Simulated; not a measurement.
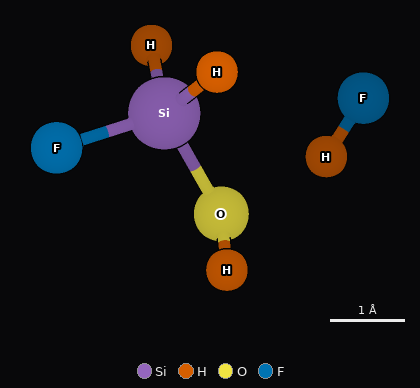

Figure 1. The starting structure (ball-and-stick view, seen at a tilt).

**Nudged elastic band, with input and output: SiH4OF2**

System: SiH4OF2.
Method: RKS PBE0-D4/def2-SVP.

It belongs to a series of runs on one base structure; here: band between the two ends.

## The input
```yaml
crystal:
  periodic: [false, false, false]
  atoms:
    - { symbol: Si, position_ang: [-0.268099, -0.22487, -0.006708] }
    - { symbol: H, position_ang: [-0.582804, -0.661315, 1.374083] }
    - { symbol: O, position_ang: [1.380435, -0.00072, -0.221726] }
    - { symbol: H, position_ang: [1.949243, -0.770094, -0.105083] }
    - { symbol: H, position_ang: [-0.918285, 1.023911, -0.446511] }
    - { symbol: F, position_ang: [-0.722971, -1.435862, -0.983342] }
    - { symbol: F, position_ang: [1.172655, 1.949388, 1.429472] }
    - { symbol: H, position_ang: [1.567225, 1.367662, 0.807613] }
basis:
  gaussian: { orbitals: def2-SVP }
hamiltonian:
  xc: pbe0
  dispersion: d4
neb:
  order_check: false
  images: 7
  f_tol: 0.05
  max_iterations: 60
  final_atoms:
    - { symbol: Si, position_ang: [-0.2308019, 0.41530963, -0.63479914] }
    - { symbol: H, position_ang: [1.77654421, -0.30742742, 2.58407338] }
    - { symbol: O, position_ang: [1.29530088, -0.14249852, -0.77074245] }
    - { symbol: H, position_ang: [1.67871591, -0.62539902, -0.0315166] }
    - { symbol: H, position_ang: [-0.55235495, 1.24515496, -1.80184794] }
    - { symbol: F, position_ang: [-1.28642958, -0.79249437, -0.49886079] }
    - { symbol: F, position_ang: [-0.39180928, 1.26627266, 0.7275364] }
    - { symbol: H, position_ang: [1.28823369, 0.18918209, 2.27395515] }
  initial_path:
    images:
      - { positions_ang: [[-0.268099, -0.22487, -0.006708], [-0.582804, -0.661315, 1.374083], [1.380435, -0.00072, -0.221726], [1.949243, -0.770094, -0.105083], [-0.918285, 1.023911, -0.446511], [-0.722971, -1.435862, -0.983342], [1.172655, 1.949388, 1.429472], [1.567225, 1.367662, 0.807613]] }
      - { positions_ang: [[-0.19420539, -0.16826118, -0.01695316], [-0.4731945, -0.51419013, 1.46871217], [1.44963797, 0.01275795, -0.27939652], [1.96295379, -0.7994287, -0.22268573], [-0.84793926, 1.06776131, -0.47249364], [-0.70201769, -1.39847283, -0.91172809], [1.1106453, 1.83411206, 1.24675048], [1.27151879, 1.21382152, 1.03559248]] }
      - { positions_ang: [[-0.12031178, -0.11165236, -0.02719831], [-0.36358501, -0.36706526, 1.56334134], [1.51884093, 0.02623589, -0.33706703], [1.97666458, -0.8287634, -0.34028846], [-0.77759352, 1.11161161, -0.49847628], [-0.68106439, -1.36108366, -0.84011417], [1.0486356, 1.71883613, 1.06402895], [0.97581258, 1.05998104, 1.26357197]] }
      - { positions_ang: [[-0.04641817, -0.05504354, -0.03744347], [-0.25397551, -0.21994038, 1.65797052], [1.5880439, 0.03971384, -0.39473755], [1.99037537, -0.85809811, -0.4578912], [-0.70724778, 1.15546192, -0.52445892], [-0.66011108, -1.32369449, -0.76850026], [0.98662589, 1.60356019, 0.88130743], [0.68010637, 0.90614057, 1.49155145]] }
      - { positions_ang: [[0.02747544, 0.00156529, -0.04768863], [-0.14436601, -0.07281551, 1.75259969], [1.65724686, 0.05319179, -0.45240807], [2.00408616, -0.88743281, -0.57549393], [-0.63690204, 1.19931223, -0.55044156], [-0.63915777, -1.28630532, -0.69688634], [0.92461619, 1.48828425, 0.6985859], [0.38440016, 0.75230009, 1.71953093]] }
      - { positions_ang: [[-0.03709389, 0.10500137, -0.19446626], [0.33586154, -0.13146849, 1.96046811], [1.56676037, 0.00426921, -0.53199166], [1.9227436, -0.82192436, -0.4394996], [-0.61576527, 1.21077291, -0.86329315], [-0.80097572, -1.16285258, -0.64737996], [0.59550983, 1.43278135, 0.70582353], [0.61035854, 0.61152059, 1.85813699]] }
      - { positions_ang: [[-0.10166323, 0.20843746, -0.34124388], [0.8160891, -0.19012147, 2.16833654], [1.47627387, -0.04465337, -0.61157526], [1.84140104, -0.75641591, -0.30350527], [-0.5946285, 1.22223359, -1.17614475], [-0.96279367, -1.03939985, -0.59787357], [0.26640346, 1.37727845, 0.71306115], [0.83631693, 0.47074109, 1.99674304]] }
      - { positions_ang: [[-0.16623256, 0.31187354, -0.48802151], [1.29631665, -0.24877445, 2.37620496], [1.38578738, -0.09357594, -0.69115885], [1.76005848, -0.69090747, -0.16751094], [-0.57349172, 1.23369428, -1.48899634], [-1.12461163, -0.91594711, -0.54836718], [-0.06270291, 1.32177555, 0.72029877], [1.06227531, 0.32996159, 2.13534909]] }
      - { positions_ang: [[-0.2308019, 0.41530963, -0.63479914], [1.77654421, -0.30742742, 2.58407338], [1.29530088, -0.14249852, -0.77074245], [1.67871591, -0.62539902, -0.0315166], [-0.55235495, 1.24515496, -1.80184794], [-1.28642958, -0.79249437, -0.49886079], [-0.39180928, 1.26627266, 0.7275364], [1.28823369, 0.18918209, 2.27395515]] }
```

Machine: 1 thread of Arm Neoverse V2, 24 GiB of memory available, shared host.

Launched with:
```bash
dft run input.yaml --threads 1 --pin off --max-ram 2048MiB --backend cpu --events-out ev --progress --plain --runs-dir out
```

## Output
```
Engine: dft, aarch64-unknown-linux-gnu
Functional definition: PBE0
  parameter a = 0.25
  parameter kappa = 0.804
  parameter beta = 0.06672455060314922
  exchange = (1 - a)*pbe_x(kappa = kappa, mu = beta*pi^2/3) + a*exact_x
  correlation = pbe_c(beta = beta)
804 factors; integrals over basis functions are off by at most 3.6e-4 eV
mean field evaluation 1: about -15402.4490 eV, gradient 5.5e1 eV
mean field evaluation 2: about -15398.1178 eV, gradient 7.5e1 eV
mean field evaluation 4: about -15407.0896 eV, gradient 2.3e0 eV
mean field evaluation 8: about -15407.1060 eV, gradient 1.5e-1 eV
mean field -15407.10607405 eV, -566.2007049098 hartree, gradient 1.1e-5 eV, S^2 0.000000; 0 other end points of the search recorded, 0 dependent functions left out
the calculation of the forces begins
reference -15407.10609442 eV, -566.2007056585 hartree; 22, 22 occupied and 58, 58 virtual orbitals, 804 factors
806 factors; integrals over basis functions are off by at most 4.5e-4 eV
mean field evaluation 16: about -15403.1083 eV, gradient 5.6e1 eV
mean field -15408.11161042 eV, -566.2376576898 hartree, gradient 1.0e-5 eV, S^2 0.000000; 0 other end points of the search recorded, 0 dependent functions left out
[... from here on the field's lines of each further geometry are left out, up to the last ...]
NEB iter   1: max|band force component| = 4.083e1 eV/Å  barrier→ = 4.0966 eV  barrier← = 5.1061 eV  Δτ_max = 0.2000 Å  (216 SCF iters)
NEB iter   2: max|band force component| = 4.055e0 eV/Å  barrier→ = 1.8035 eV  barrier← = 2.8130 eV  Δτ_max = 0.2000 Å  (195 SCF iters)
NEB iter   3: max|band force component| = 2.165e0 eV/Å  barrier→ = 1.2837 eV  barrier← = 2.2931 eV  Δτ_max = 0.2000 Å  (191 SCF iters)
NEB iter   4: max|band force component| = 2.794e0 eV/Å  barrier→ = 0.9639 eV  barrier← = 1.9734 eV  Δτ_max = 0.0998 Å  (193 SCF iters)
NEB iter   5: max|band force component| = 1.808e0 eV/Å  barrier→ = 0.9371 eV  barrier← = 1.9466 eV  Δτ_max = 0.1007 Å  (181 SCF iters)
NEB iter   6: max|band force component| = 7.562e-1 eV/Å  barrier→ = 0.8259 eV  barrier← = 1.8353 eV  Δτ_max = 0.1371 Å  (178 SCF iters)
NEB iter   7: max|band force component| = 6.382e-1 eV/Å  barrier→ = 0.7408 eV  barrier← = 1.7503 eV  CI = image 3  Δτ_max = 0.2000 Å  (188 SCF iters)
NEB iter   8: max|band force component| = 8.505e-1 eV/Å  barrier→ = 1.1086 eV  barrier← = 2.1181 eV  CI = image 3  Δτ_max = 0.0977 Å  (184 SCF iters)
NEB iter   9: max|band force component| = 8.280e-1 eV/Å  barrier→ = 1.1581 eV  barrier← = 2.1676 eV  CI = image 3  Δτ_max = 0.2000 Å  (186 SCF iters)
NEB iter  10: max|band force component| = 5.807e-1 eV/Å  barrier→ = 1.2520 eV  barrier← = 2.2615 eV  CI = image 3  Δτ_max = 0.0914 Å  (185 SCF iters)
NEB iter  11: max|band force component| = 3.257e-1 eV/Å  barrier→ = 1.2272 eV  barrier← = 2.2367 eV  CI = image 3  Δτ_max = 0.0513 Å  (185 SCF iters)
NEB iter  12: max|band force component| = 1.198e-1 eV/Å  barrier→ = 1.2224 eV  barrier← = 2.2318 eV  CI = image 3  Δτ_max = 0.0871 Å  (179 SCF iters)
NEB iter  13: max|band force component| = 1.751e-1 eV/Å  barrier→ = 1.2210 eV  barrier← = 2.2305 eV  CI = image 3  Δτ_max = 0.0445 Å  (190 SCF iters)
NEB iter  14: max|band force component| = 1.002e-1 eV/Å  barrier→ = 1.2203 eV  barrier← = 2.2298 eV  CI = image 3  Δτ_max = 0.0444 Å  (180 SCF iters)
NEB iter  15: max|band force component| = 1.345e-1 eV/Å  barrier→ = 1.2203 eV  barrier← = 2.2298 eV  CI = image 3  Δτ_max = 0.0222 Å  (175 SCF iters)
the calculation of the forces begins
reference -15408.10014250 eV, -566.2372362516 hartree; 22, 22 occupied and 58, 58 virtual orbitals, 805 factors
805 factors; integrals over basis functions are off by at most 9.3e-4 eV
mean field evaluation 928: about -15400.8783 eV, gradient 5.6e1 eV
mean field -15405.88195397 eV, -566.1557193265 hartree, gradient 1.9e-5 eV, S^2 0.000000; 1 other end points of the search recorded, 0 dependent functions left out
the calculation of the forces begins
reference -15405.88197432 eV, -566.1557200746 hartree; 22, 22 occupied and 58, 58 virtual orbitals, 805 factors
NEB iter  16: max|band force component| = 4.028e-2 eV/Å  barrier→ = 1.2203 eV  barrier← = 2.2298 eV  CI = image 3  Δτ_max = 0.0000 Å  (331 SCF iters)
```

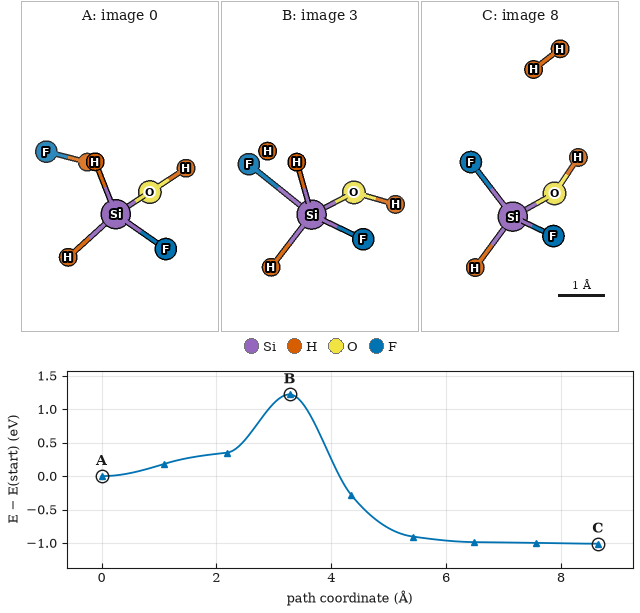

Figure 2. Images of the last band (counted from 0; ball-and-stick, seen at a tilt) above the energy along the path; the line is a cubic interpolation that uses the forces. The highest image is number 3, 1.220 eV above the start and 2.230 eV above the end (the climbing image); the end lies 1.009 eV below the start. The path is 8.64 Å long. The band converged in 16 iterations.

```
Total energy: -15405.97636712 eV, -566.1591889457 hartree
Atom 0 at     0.211763     0.199533    -0.013467 Å, force    -0.005879    -0.001160    -0.001143 eV/Å
Atom 1 at    -0.181885    -0.105560     1.595063 Å, force    -0.000038     0.000141    -0.000042 eV/Å
Atom 2 at     1.760025    -0.136430    -0.456782 Å, force     0.008637     0.003024     0.000652 eV/Å
Atom 3 at     1.837938    -0.986651    -0.903963 Å, force    -0.005211    -0.001450     0.000246 eV/Å
Atom 4 at    -0.658091     1.125127    -0.757497 Å, force     0.001015    -0.001606     0.001528 eV/Å
Atom 5 at    -0.523005    -1.234836    -0.327797 Å, force     0.000929     0.000820    -0.000220 eV/Å
Atom 6 at     0.839685     1.624767     1.048764 Å, force     0.002676     0.004433    -0.002187 eV/Å
Atom 7 at     0.290969     0.762151     1.663478 Å, force    -0.002128    -0.004201     0.001166 eV/Å
Dipole moment:    -0.058252    -0.153745     0.051690 e Å
this run last wrote the band of iteration 16 to [file]
```

## The last band as extended XYZ (Å, eV, eV/Å)
```
8
Properties=species:S:1:pos:R:3:forces:R:3 image=0 energy=-15407.19665
Si   -0.2681   -0.2249   -0.0067    0.0077   0.0016  -0.0080
H    -0.5828   -0.6613    1.3741    0.0001   0.0002  -0.0012
O     1.3804   -0.0007   -0.2217   -0.0047  -0.0174   0.0086
H     1.9492   -0.7701   -0.1051   -0.0038   0.0139  -0.0028
H    -0.9183    1.0239   -0.4465   -0.0011   0.0040   0.0030
F    -0.7230   -1.4359   -0.9833    0.0025  -0.0007   0.0029
F     1.1727    1.9494    1.4295    0.0193  -0.0248  -0.0265
H     1.5672    1.3677    0.8076   -0.0200   0.0232   0.0240
8
Properties=species:S:1:pos:R:3:forces:R:3 image=1 energy=-15407.01480
Si   -0.1598   -0.1481   -0.0257   -0.0342  -0.0008   0.0195
H    -0.4480   -0.2891    1.4195   -0.1135  -0.0333   0.0016
O     1.4920   -0.1210   -0.2565   -0.0266   0.0259   0.1125
H     1.8639   -0.9013   -0.6827    0.0040   0.0668   0.0563
H    -0.8110    1.0000   -0.6909   -0.0378  -0.0154  -0.0116
F    -0.7010   -1.5057   -0.7393    0.0240  -0.0137  -0.0580
F     0.8460    1.9364    1.4037   -0.0472  -0.0173   0.0382
H     1.4954    1.2769    1.4196    0.2313  -0.0122  -0.1584
8
Properties=species:S:1:pos:R:3:forces:R:3 image=2 energy=-15406.84711
Si    0.0046   -0.1178   -0.0969   -0.0240  -0.0397  -0.0042
H    -0.1508   -0.2093    1.3906   -0.0037  -0.0247  -0.0367
O     1.5794   -0.2087   -0.5729   -0.0250  -0.0080  -0.0082
H     1.8931   -1.0828   -0.8236    0.0174  -0.0061   0.0138
H    -0.6706    1.0574   -0.6822    0.0002  -0.0106   0.0054
F    -0.7439   -1.4573   -0.6324   -0.0250  -0.0332  -0.0515
F     0.9502    1.9728    1.3405    0.0095   0.0504   0.0474
H     0.7154    1.2937    1.9248    0.0505   0.0719   0.0341
8
Properties=species:S:1:pos:R:3:forces:R:3 image=3 energy=-15405.97635
Si    0.2118    0.1995   -0.0135   -0.0059  -0.0012  -0.0011
H    -0.1819   -0.1056    1.5951    0.0000   0.0001   0.0000
O     1.7600   -0.1364   -0.4568    0.0086   0.0030   0.0007
H     1.8379   -0.9867   -0.9040   -0.0052  -0.0014   0.0002
H    -0.6581    1.1251   -0.7575    0.0010  -0.0016   0.0015
F    -0.5230   -1.2348   -0.3278    0.0009   0.0008  -0.0002
F     0.8397    1.6248    1.0488    0.0027   0.0044  -0.0022
H     0.2910    0.7622    1.6635   -0.0021  -0.0042   0.0012
8
Properties=species:S:1:pos:R:3:forces:R:3 image=4 energy=-15407.47604
Si    0.3391    0.4204   -0.2598    0.1156   0.2040  -0.2806
H    -0.2483   -0.2717    2.0207   -0.0781  -0.1329   0.4457
O     1.8375   -0.0567   -0.7055    0.0706   0.0261  -0.2508
H     1.9064   -0.9735   -0.9867    0.0351  -0.0418  -0.0734
H    -0.6146    1.1281   -1.1167    0.0851   0.0335  -0.3813
F    -0.4314   -0.9975   -0.0273    0.0449   0.2860   0.3231
F     0.7073    1.5932    0.8052   -0.0741  -0.0190  -0.2490
H     0.0813    0.4058    2.1180   -0.1990  -0.3560   0.4663
8
Properties=species:S:1:pos:R:3:forces:R:3 image=5 energy=-15408.09923
Si    0.2791    0.4599   -0.5098    0.0153  -0.0146  -0.0536
H    -0.0657   -0.3908    2.6567   -0.0018  -0.0227   0.0785
O     1.7157    0.0227   -1.1515   -0.0325   0.0294  -0.0828
H     1.9465   -0.9103   -1.1564    0.0256  -0.0071   0.0275
H    -0.6575    1.0617   -1.4689    0.0317   0.0035  -0.0476
F    -0.4038   -0.8516    0.1330   -0.0213   0.0330   0.0158
F     0.5444    1.5444    0.6455   -0.0136  -0.0014  -0.0064
H     0.2186    0.3121    2.6991   -0.0034  -0.0202   0.0685
8
Properties=species:S:1:pos:R:3:forces:R:3 image=6 energy=-15408.18304
Si    0.0566    0.4420   -0.6531   -0.0015  -0.0401  -0.0321
H     0.6063   -0.4566    3.0945    0.0078   0.0009   0.0168
O     1.4355   -0.0924   -1.3402    0.0144   0.0115   0.0148
H     2.0618   -0.6056   -0.8200   -0.0130   0.0173  -0.0063
H    -0.7604    1.1145   -1.6688   -0.0009  -0.0012  -0.0086
F    -0.7501   -0.7801    0.0149   -0.0181   0.0202   0.0042
F     0.3646    1.4596    0.5595    0.0116  -0.0045   0.0145
H     0.5631    0.1667    2.6608   -0.0003  -0.0040  -0.0032
8
Properties=species:S:1:pos:R:3:forces:R:3 image=7 energy=-15408.19384
Si   -0.1133    0.4348   -0.6459    0.0009  -0.0037  -0.0054
H     1.2496   -0.4666    2.8145    0.0068   0.0008  -0.0019
O     1.3731   -0.0949   -1.0558   -0.0002   0.0050   0.0084
H     1.9162   -0.5401   -0.3979   -0.0028  -0.0019   0.0042
H    -0.7174    1.1153   -1.7966    0.0026   0.0008  -0.0029
F    -1.0459   -0.7808   -0.1537   -0.0068   0.0003  -0.0026
F    -0.0343    1.4390    0.6146   -0.0030  -0.0007   0.0022
H     0.9493    0.1414    2.4687    0.0026  -0.0005  -0.0020
8
Properties=species:S:1:pos:R:3:forces:R:3 image=8 energy=-15408.20613
Si   -0.2308    0.4153   -0.6348    0.0018   0.0077  -0.0050
H     1.7765   -0.3074    2.5841   -0.0237   0.0254  -0.0154
O     1.2953   -0.1425   -0.7707   -0.0252  -0.0040   0.0037
H     1.6787   -0.6254   -0.0315    0.0133  -0.0011  -0.0017
H    -0.5524    1.2452   -1.8018    0.0053  -0.0065   0.0104
F    -1.2864   -0.7925   -0.4989    0.0094   0.0072  -0.0015
F    -0.3918    1.2663    0.7275   -0.0038  -0.0050  -0.0046
H     1.2882    0.1892    2.2740    0.0230  -0.0238   0.0142
```

## Results in brief

```tsv
quantity	value
outcome	converged
highest image above the start	1.220 eV
highest image above the end	2.230 eV
wall time	4 min
peak memory	0.15 GiB
```

Whether the highest image is a saddle point, and of what order, was not checked.
